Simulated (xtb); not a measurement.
## Run report: ZrF6 (charge −2), energy and gradient calculation

ZrF6, charge −2, multiplicity 3, computed with GFN0-xTB (xtb 6.7.1).

The geometry is that of the parent species in another charge or spin state. The geometry comes from this level: GFN2-xTB.

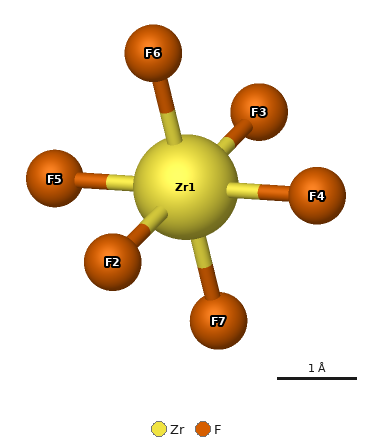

Figure 1. The structure (ball-and-stick view, seen at a tilt; atoms are numbered from 1 in the order of the input). Sticks mark near contacts.

### The input (coord)
```
$coord angs
    -0.0002400     0.0003300     0.0003600  Zr
    -0.0172800    -0.0088500     1.9635400  F
     0.0171900     0.0085100    -1.9625900  F
     1.9632900     0.0045800     0.0151600  F
    -1.9625800    -0.0050200    -0.0159400  F
    -0.0052000     1.9636300     0.0085400  F
     0.0048200    -1.9631800    -0.0090600  F
$end
```

Run on 1 thread of Intel Xeon @ 2.50GHz (Skylake/Cascade Lake), 96 GiB of memory available, shared host.

Launch command:
```bash
xtb coord --chrg -2 --uhf 2 --gfn 0 --json --grad -P 1 | tee run.log
```

### What the program printed
```
* xtb version 6.7.1
   ID    Z sym.   atoms
    1   40 Zr     1
    2    9 F      2-7

           -------------------------------------------------
          |                Calculation Setup                |
           -------------------------------------------------

          program call               : xtb coord --chrg -2 --uhf 2 --gfn 0 --json --grad -P 1
          coordinate file            : coord
          omp threads                :                     1

           -------------------------------------------------
          |                 G F N 0 - x T B                 |
           -------------------------------------------------

      * Hamiltonian:
        H0-scaling (s, p, d)           2.000000    2.486800    2.270000
        zeta-weighting                 1.000000
      * Dispersion:
        s8                             2.850000
        a1                             0.800000
        a2                             4.600000
        s9                             0.000000
      * Repulsion:
        kExp                           1.500000
        rExp                           1.000000
      * Coulomb:
        alpha                          0.000000
        third order                    atomic
        anisotropic                    false
      * Polar bond correction:
        rad-shift                      0.053700
        strength                      -0.012900
        en-exp                         3.484700
        en-scale                       0.509700

          ...................................................
          :                      SETUP                      :
          :.................................................:
          :  # basis functions                  34          :
          :  # atomic orbitals                  33          :
          :  # shells                           15          :
          :  # electrons                        48          :
          :  electronic temp.          300.0000000     K    :
          :  accuracy                    1.0000000          :
          :  -> integral cutoff          0.2500000E+02      :
          :  -> integral neglect         0.1000000E-07      :
          ...................................................
  Checking positiv definite overlap ...  done.

         #    Occupation            Energy/Eh            Energy/eV
      -------------------------------------------------------------
         1        2.0000           -0.9200087             -25.0347
       ...           ...                  ...                  ...
        19        1.8856           -0.4385751             -11.9342
        20        1.8854           -0.4385733             -11.9342
        21        1.8852           -0.4385714             -11.9341
        22        1.8851           -0.4385701             -11.9341
        23        1.8850           -0.4385697             -11.9341
        24        1.8848           -0.4385679             -11.9340
        25        0.3373           -0.2922838              -7.9534 (HOMO)
        26        0.3321           -0.2922617              -7.9528 (LUMO)
        27        0.3306           -0.2922550              -7.9527
        28                          0.1533707               4.1734
        29                          0.1537937               4.1849
        30                          0.5069413              13.7946
       ...                                ...                  ...
        33                          0.8300592              22.5871
      -------------------------------------------------------------
                  HL-Gap            0.0000221 Eh            0.0006 eV
             Fermi-level            0.0000000 Eh            0.0000 eV

 EHT (total)                   0 d,  0 h,  0 min,  0.002 sec
 EHT setup                      ...        0 min,  0.000 sec (  3.115%)
 Coordination number            ...        0 min,  0.000 sec (  1.201%)
 EEQ model density              ...        0 min,  0.000 sec (  1.942%)
 D4 Dispersion                  ...        0 min,  0.000 sec (  4.674%)
 Integral evaluation            ...        0 min,  0.001 sec ( 26.517%)
 Cholesky factorization         ...        0 min,  0.000 sec (  2.109%)
 Zeroth order Hamiltonian       ...        0 min,  0.000 sec ( 15.408%)
 Gradient calculation           ...        0 min,  0.001 sec ( 38.610%)

         :::::::::::::::::::::::::::::::::::::::::::::::::::::
         ::                     SUMMARY                     ::
         :::::::::::::::::::::::::::::::::::::::::::::::::::::
         :: total energy             -27.994855647521 Eh    ::
         :: gradient norm              0.041190851024 Eh/a0 ::
         :: HOMO-LUMO gap              0.000601258976 eV    ::
         ::.................................................::
         :: H0 energy                -25.644666597646 Eh    ::
         :: repulsion energy           0.049065280577 Eh    ::
         :: electrostat energy        -2.397051414999 Eh    ::
         :: -> Gsolv                   0.000000000000 Eh    ::
         ::    -> Gsasa                0.000000000000 Eh    ::
         ::    -> Gshift               0.000000000000 Eh    ::
         :: dispersion energy         -0.002202915452 Eh    ::
         :: short-range corr.          0.000000000000 Eh    ::
         :: add. restraining           0.000000000000 Eh    ::
         :: total charge              -2.000000000000 e     ::
         :::::::::::::::::::::::::::::::::::::::::::::::::::::

           -------------------------------------------------
          |                Property Printout                |
           -------------------------------------------------

    * Orbital Energies and Occupations

         #    Occupation            Energy/Eh            Energy/eV
      -------------------------------------------------------------
         1        2.0000           -0.9200087             -25.0347
       ...           ...                  ...                  ...
        13        1.9841           -0.4405515             -11.9880
        14        1.9642           -0.4397594             -11.9665
        15        1.9642           -0.4397586             -11.9664
        16        1.9395           -0.4392366             -11.9522
        17        1.9393           -0.4392340             -11.9522
        18        1.9392           -0.4392316             -11.9521
        19        1.8856           -0.4385751             -11.9342
        20        1.8854           -0.4385733             -11.9342
        21        1.8852           -0.4385714             -11.9341
        22        1.8851           -0.4385701             -11.9341
        23        1.8850           -0.4385697             -11.9341
        24        1.8848           -0.4385679             -11.9340
        25        0.3373           -0.2922838              -7.9534 (HOMO)
        26        0.3321           -0.2922617              -7.9528 (LUMO)
        27        0.3306           -0.2922550              -7.9527
        28                          0.1533707               4.1734
        29                          0.1537937               4.1849
        30                          0.5069413              13.7946
        31                          0.5074466              13.8083
        32                          0.5079789              13.8228
        33                          0.8300592              22.5871
      -------------------------------------------------------------
                  HL-Gap            0.0000221 Eh            0.0006 eV
             Fermi-level            0.0000000 Eh            0.0000 eV

     #   Z          covCN         q      C6AA      α(0)
     1  40 Zr       3.841     0.920   297.475    35.729
     2   9 F        0.640    -0.487    14.737     4.425
     3   9 F        0.640    -0.487    14.735     4.425
     4   9 F        0.640    -0.487    14.736     4.425
     5   9 F        0.640    -0.487    14.737     4.425
     6   9 F        0.640    -0.487    14.737     4.425
     7   9 F        0.640    -0.487    14.735     4.425

 Mol. C6AA /au·bohr⁶  :       1522.933570
 Mol. C8AA /au·bohr⁸  :      95419.507837
 Mol. α(0) /au        :         62.279988

Wiberg/Mayer (AO) data.
largest (>0.10) Wiberg bond orders for each atom

 ---------------------------------------------------------------------------
     #   Z sym  total        # sym  WBO       # sym  WBO       # sym  WBO
 ---------------------------------------------------------------------------
     1  40 Zr   3.769 --     5 F    0.629     3 F    0.628     2 F    0.628
                             6 F    0.628     4 F    0.628     7 F    0.628
     2   9 F    0.655 --     1 Zr   0.628
     3   9 F    0.656 --     1 Zr   0.628
     4   9 F    0.655 --     1 Zr   0.628
     5   9 F    0.656 --     1 Zr   0.629
     6   9 F    0.655 --     1 Zr   0.628
     7   9 F    0.655 --     1 Zr   0.628
 ---------------------------------------------------------------------------

Topologies differ in total number of bonds
Writing topology from bond orders to xtbtopo.mol

 dipole moment from electron density (au)
     X       Y       Z
  -0.0026   0.0009   0.0001  total (Debye):    0.007

           -------------------------------------------------
          | TOTAL ENERGY              -27.994855647521 Eh   |
          | GRADIENT NORM               0.041190851024 Eh/α |
          | HOMO-LUMO GAP               0.000601258976 eV   |
           -------------------------------------------------

------------------------------------------------------------------------
------------------------------------------------------------------------
 total:
 *  cpu-time:     0 d,  0 h,  0 min,  0.013 sec
 * ratio c/w:     0.999 speedup
 SCF:
 *  cpu-time:     0 d,  0 h,  0 min,  0.002 sec
 * ratio c/w:     0.999 speedup
```

### Key numbers

- outcome: converged
- electrons treated: 48
- total energy: −27.994856 hartree
- dispersion energy: −0.002203 hartree
- basis functions: 34
- largest force: 0.873 eV/Å
- peak memory: 0.07 GiB
